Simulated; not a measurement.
# N on the P site in InP: how the atoms around it move

N on the P site in InP, a crystal with space group F4̄3m: neutral, in a supercell of 64 atoms. The atoms were relaxed with PBE.

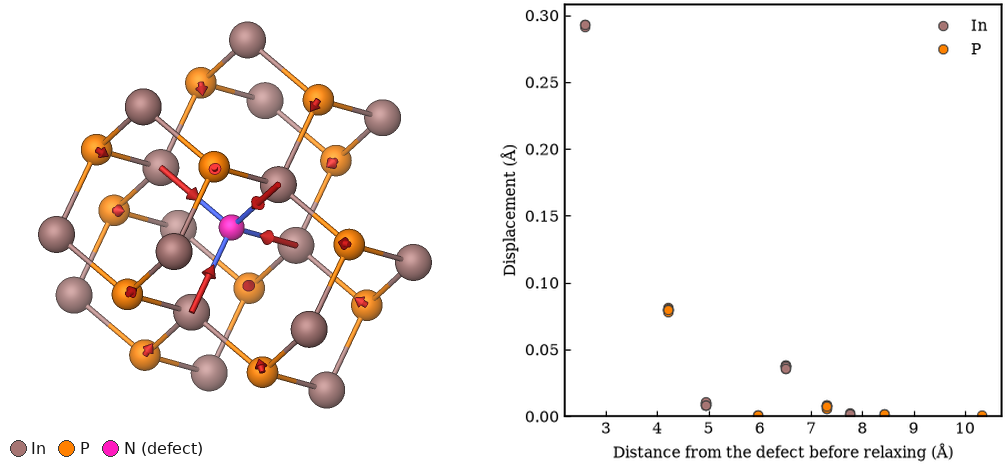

Left: the surroundings of the defect before relaxing, with arrows 5 times as long as the displacements. Right: how far each other atom moves.

The nearest neighbours of the N atom are four In. Their distance from it shrinks from 2.58 to 2.29 Å on average. The largest displacement of another atom is 0.29 Å; beyond 6.0 Å, half the shortest distance between a defect and its periodic image, no atom moves by more than 0.04 Å.

The run (relaxation of atoms, PBE, In32P31N, 64 atoms, k-mesh 1×1×1, cutoff 420 eV) took 72 s on 4 threads of Arm Neoverse V1, shared host.
